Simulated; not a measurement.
ClGeH3O3···NH2 (doublet)

Input

```
crystal:
  periodic: [false, false, false]
  atoms:
    - { symbol: Ge, position_ang: [0.0, 0.0, 0.0] }
    - { symbol: Cl, position_ang: [0.0, 0.0, 2.47] }
    - { symbol: O, position_ang: [1.6691, 0.0, -0.5894] }
    - { symbol: H, position_ang: [1.9855, -0.9521, -0.7061] }
    - { symbol: O, position_ang: [-0.8337, 1.4443, -0.5894] }
    - { symbol: H, position_ang: [-1.7915, 1.2136, -0.8118] }
    - { symbol: O, position_ang: [-0.8337, -1.4443, -0.5894] }
    - { symbol: H, position_ang: [-1.2883, -1.91, 0.183] }
    - { symbol: "N", position_ang: [0.0, 0.0, 4.5] }
    - { symbol: H, position_ang: [-0.496, -0.7725, 5.03] }
    - { symbol: H, position_ang: [0.496, 0.7725, 5.03] }
magnetization:
  spin_polarized: true
  initial_magnetization: 1
basis:
  gaussian: { orbitals: def2-SVP }
hamiltonian:
  xc: pbe
relax:
  f_tol: 0.15
  max_steps: 25
  restrain:
    - { distance: [1, 8], at: 2.93, k: 30.0 }
    - { distance: [0, 1], at: 2.22, k: 30.0 }
output:
  orbitals: {}
```

Command:

```sh
dft run input.yaml --threads 4 --pin off --max-ram 5120MiB --backend cpu --events-out ev --progress --plain --runs-dir out
```

The fields are those of the run's last geometry, not of the input's.

The calculation used UKS PBE/def2-SVP.

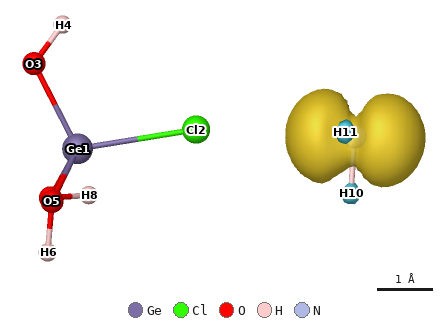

Figure 1. Isosurfaces of the spin density at +0.04 (yellow) and −0.04 e/Å³ (cyan), seen across its widest extent.

### Where is the unpaired spin?

The unpaired spin (1 electron) lies mostly on N9 (about 0.9), in electrons by Hirshfeld's partition.

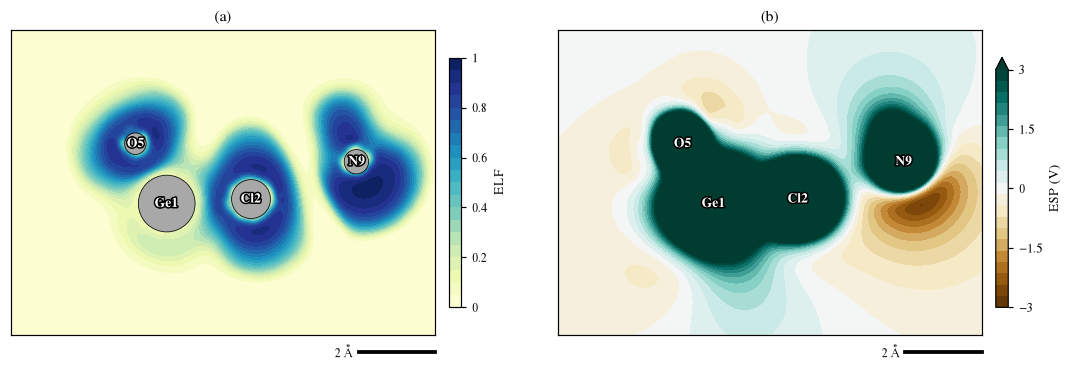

Figure 2. (a) ELF; (b) electrostatic potential on the plane of atoms Cl2, Ge1 and O5. Grey discs cover the atomic cores in the ELF map.

### What does the map show?

The section cuts through Ge, Cl, O and N sites. N9···Cl2 (2.93 Å): the ELF dips to about 0.05 between them. Ge–O (1.77 Å): the ELF peaks at about 0.85 in the valence shell of O, 0.6 Å from its nucleus, and is about 0.35 at the midpoint. Ge–Cl (2.21 Å): the ELF peaks at about 0.80 in the valence shell of Cl, 0.9 Å from its nucleus, and is about 0.60 at the midpoint. The ELF also peaks beside Cl2, N9 and O5, away from the bonds: non-bonding electrons, paired or unpaired. Outside the dense part of the complex the potential is most negative (−2.7 V) near N9.

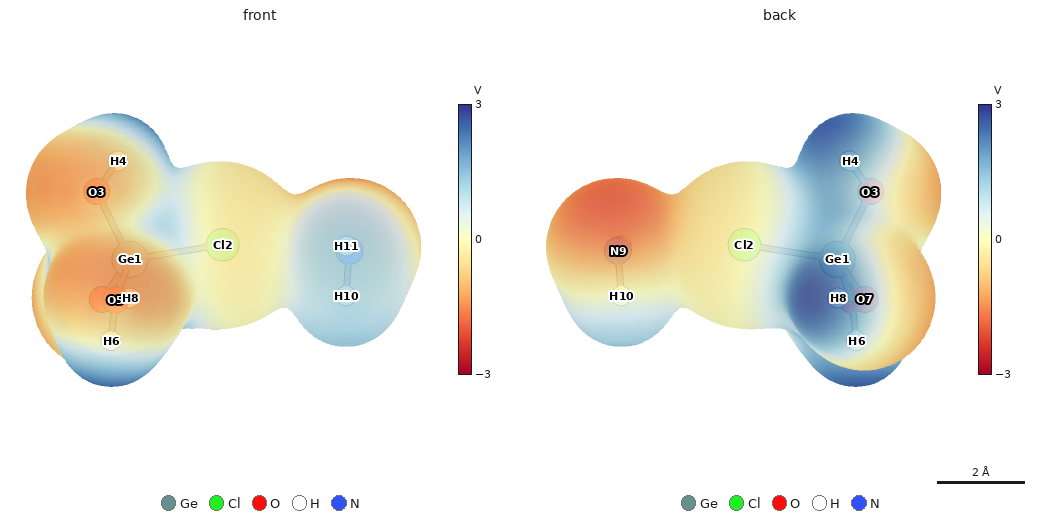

Figure 3. The molecular electrostatic potential painted on the density surface at 0.002 e/bohr³, seen from the front and from behind; the colour scale runs from red (negative) to blue (positive).

### Describe the electrostatic potential map.

The most negative region (about −1.9 V, or −44 kcal/mol for a unit charge) lies over N9, the most positive (about +2.6 V, or +60 kcal/mol for a unit charge) over H4, H6 and H8. N9 is a likely acceptor of a hydrogen bond.

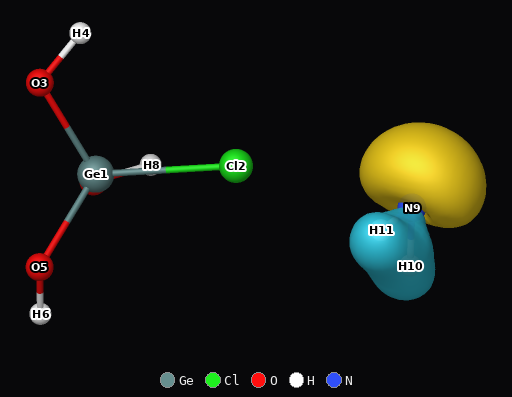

Figure 4. The HOMO (β) at ±0.2 Å⁻³ᐟ² (yellow and cyan are the two phases), seen at a tilt.

### What is the character of this orbital?

It lies mainly on N9 (about 85 %), H10 (about 10 %) and H11 (about 10 %); largely a lone pair of N9. Its energy is −6.55 eV.

Cost: the PBE/def2-SVP relaxation behind this (11 atoms in its input) took 48 s on 4 threads of Arm Neoverse V1, with a peak memory of 0.33 GiB. The host was shared, so the time is rough. The program was a development build.
